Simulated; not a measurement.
AlCl2HO

```xyz
5

Al    0.0518   -0.1040   -0.0102
Cl    0.0052   -0.0626    2.0908
Cl    1.8547    0.1718   -1.0353
O    -1.3488   -0.3548   -0.9474
H    -2.2244   -0.4971   -0.5544
```

Level of theory: RKS PBE-D4/def2-SVP.

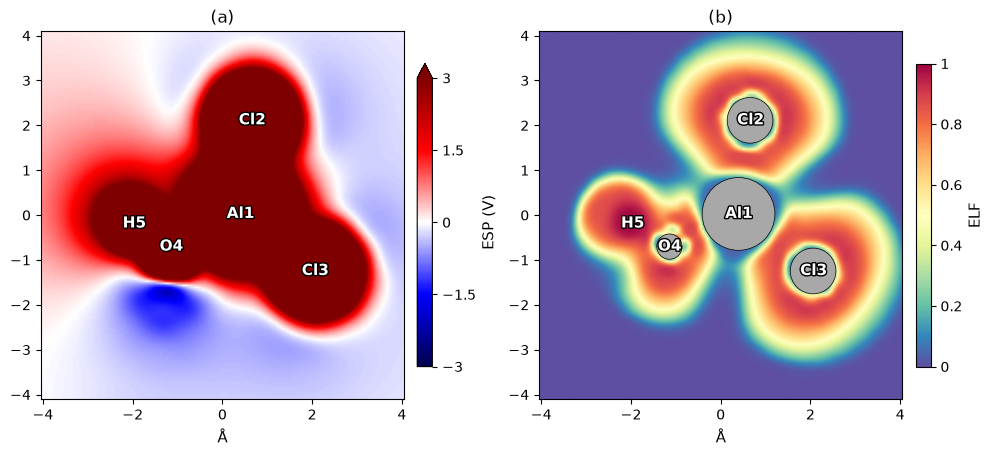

Figure 1. (a) molecular electrostatic potential; (b) electron localisation function on the molecular plane. Grey discs cover the atomic cores in the ELF map.

Interpret the plot.

Answer. The plane passes through Al, Cl, O and H nuclei. Al–O (1.70 Å): the ELF peaks at about 0.85 in the valence shell of O, 0.6 Å from its nucleus, and is about 0.35 at the midpoint. Al–Cl (2.09 Å): the ELF peaks at about 0.85 in the valence shell of Cl, 0.9 Å from its nucleus, and is about 0.80 at the midpoint. O–H (0.97 Å): the ELF climbs to about 1 towards the hydrogen, as it does in any bond to H: a covalent bond by its length. The ELF also peaks beside Cl3, O4 and Cl2, away from the bonds: lone-pair regions. In this plane, outside the dense part of the molecule, the potential is most negative (−1.7 V) near O4.

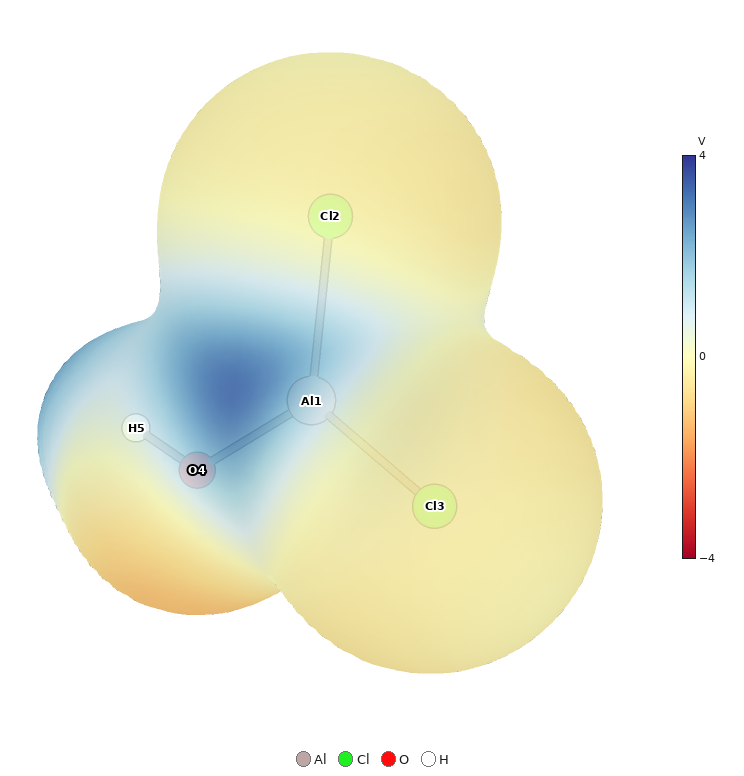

Figure 2. The molecular electrostatic potential painted on the density surface at 0.002 e/bohr³, seen at a tilt; red is negative and blue positive.

Describe the electrostatic potential map.

Answer. The most negative region (about −1.2 V) lies over O4, the most positive (about +3.2 V) over Al1. O4 is a likely acceptor of a hydrogen bond.

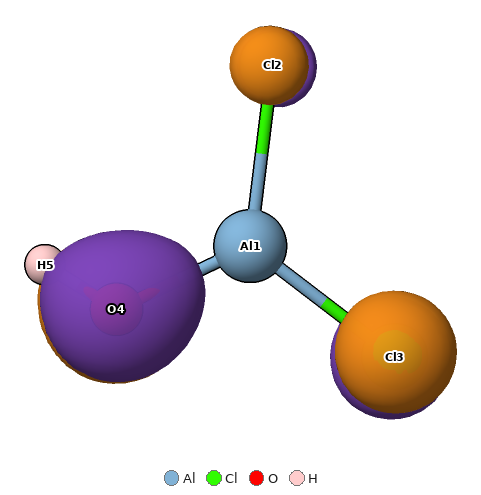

Figure 3. The HOMO−1 at ±0.15 Å⁻³ᐟ² (orange and purple are the two phases), seen across its widest extent.

What is the character of this orbital?

Answer. By Hirshfeld shares it lies mainly on O4 (about 65 %), Cl3 (about 15 %) and Cl2 (about 5 %); it changes sign across the molecular plane (π type); π-antibonding (a node) across Al1–Cl3. Its energy is −7.67 eV.

Cost: the PBE-D4/def2-SVP relaxation behind this (5 atoms in its input) needed 17 s on one thread of Arm Neoverse V1, with a peak memory of 0.14 GiB. The command was `dft run input.yaml --threads 1 --pin off --max-ram 2048MiB --backend cpu --events-out ev --progress --plain --runs-dir out`. The host was shared, and the program was a development build.
